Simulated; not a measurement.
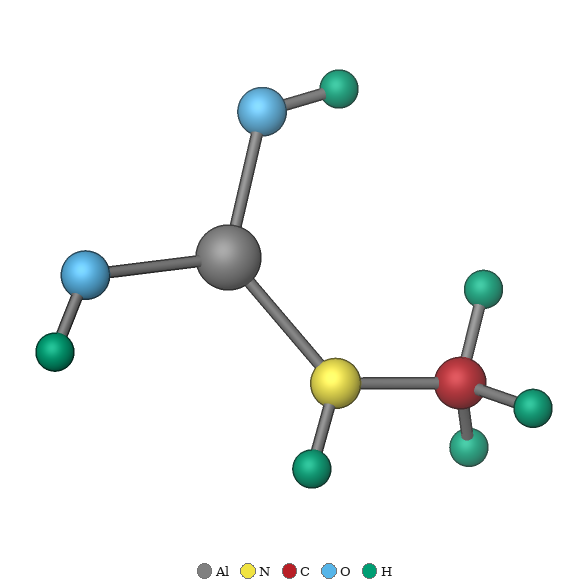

A ball-and-stick model of a molecule.

Computed geometry: PBE0-D4/def2-TZVP optimisation.

Question: Give the formula.

Answer: CH6AlNO2, 11 atoms: 1 carbon, 6 hydrogen, 1 aluminium, 1 nitrogen and 2 oxygen.

Question: Give the symmetry (Schoenflies symbol).

Answer: Cs.

Question: Count the bonded pairs by element.

Answer: 3 C–H, 2 O–H, 2 Al–O, 1 Al–N, 1 C–N, 1 N–H. Sticks follow a distance rule.

Question: How many sets of symmetry-equivalent atoms are there?

Answer: 10: 1 Al, 1 N, 1 C, 1 O, 1 H, 1 O, 1 H, 2 H, 1 H, 1 H.

The parts below concern this one geometry. Atoms keep their numbers from picture to picture.

**Geometry**

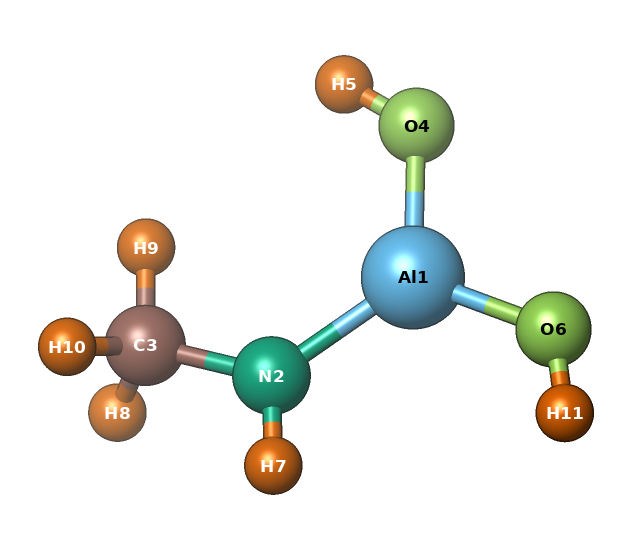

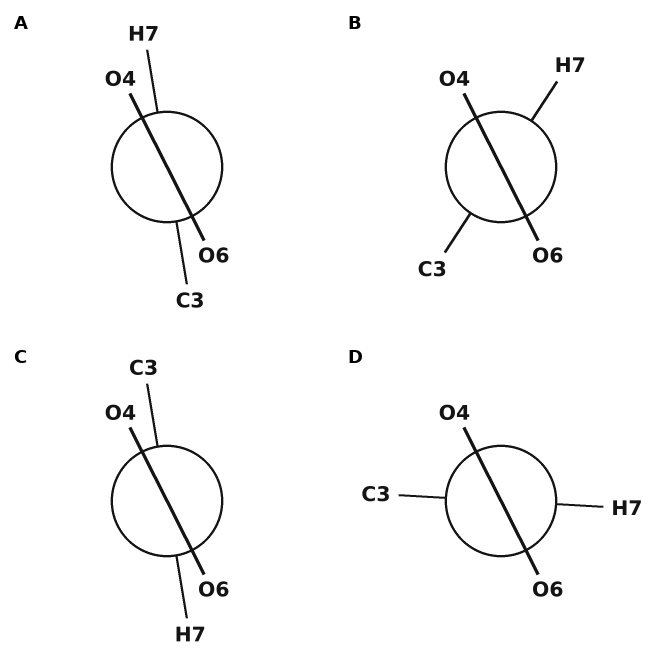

Atoms fade into the background with distance from the viewer. Bonds that would overlap in a projection are set slightly apart.

Question: Which Newman projection shows the view along Al1–N2, with Al1 in front?

Answer: C. The torsion angle O4–Al1–N2–C3 is 0°, synperiplanar (eclipsed).

**Vibrations**

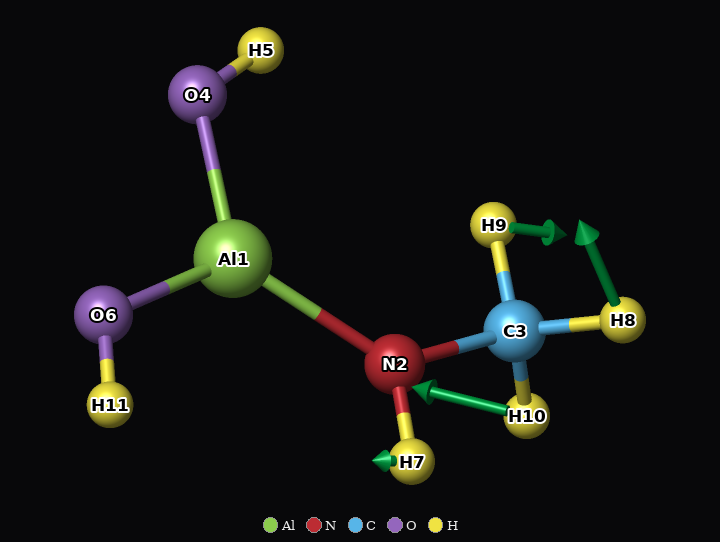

The arrows show one normal mode. Harmonic vibrations computed with RKS PBE0-D4/def2-TZVP at a stationary point of the same level.

Question: What kind of motion is it?

Answer: Mostly H–C–H bending.

Question: At what wavenumber does it lie?

Answer: 1517 cm⁻¹; it is mode 21 of 27 counted from the lowest.

**Electronic properties**

Level of theory: RKS PBE0-D4/def2-TZVP.

Question: What is the dipole moment?

Answer: 3.07 D.

Question: Give the dispersion correction at this level.

Answer: −15.5 kJ/mol.

**Thermal motion**

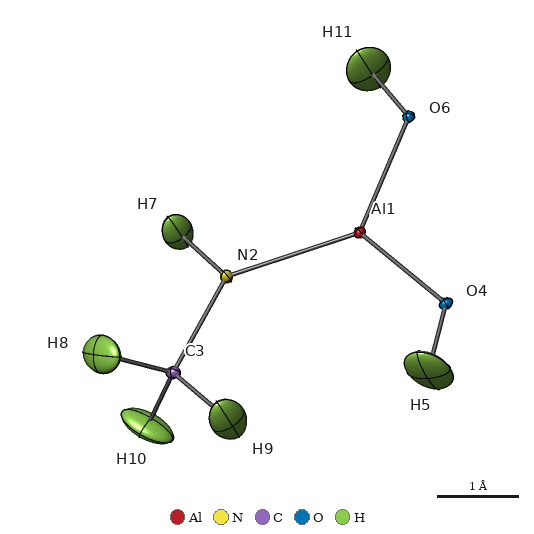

Displacement ellipsoids at the 50 % level, from the internal vibrations of the free molecule (harmonic, no overall translation or rotation; no half-axis is drawn under 0.075 Å). Vibrations computed with RKS PBE0-D4/def2-TZVP. Temperature: 0 K (zero-point motion alone).

List U_eq and the three principal root-mean-square amplitudes for each kind of atom.

```tsv
atom	U_eq (Å²)	rms amplitudes (Å)
Al1	0.0011	0.028, 0.031, 0.040
N2	0.0028	0.035, 0.043, 0.073
C3	0.0027	0.038, 0.056, 0.060
O4	0.0019	0.032, 0.038, 0.058
H5	0.0405	0.076, 0.184, 0.286
O6	0.0020	0.037, 0.048, 0.050
H7	0.0246	0.078, 0.124, 0.229
H8, H10	0.0285	0.085, 0.153, 0.234
H9	0.0333	0.084, 0.146, 0.268
H11	0.0396	0.075, 0.181, 0.284
```

Wall time of the runs with 11 atoms in the input: PBE0-D4/def2-TZVP, 85 s; PBE0-D4/def2-TZVP vibrational analysis, 2.3 min. They ran on 4 threads of Arm Neoverse V1. Launch command: `dft run in.yaml --threads 4 --pin off --events-out ev --progress --plain --max-ram 9574MiB`. Each time covers all that its run computed. The hosts were shared, so the times are rough. The program was a development build.
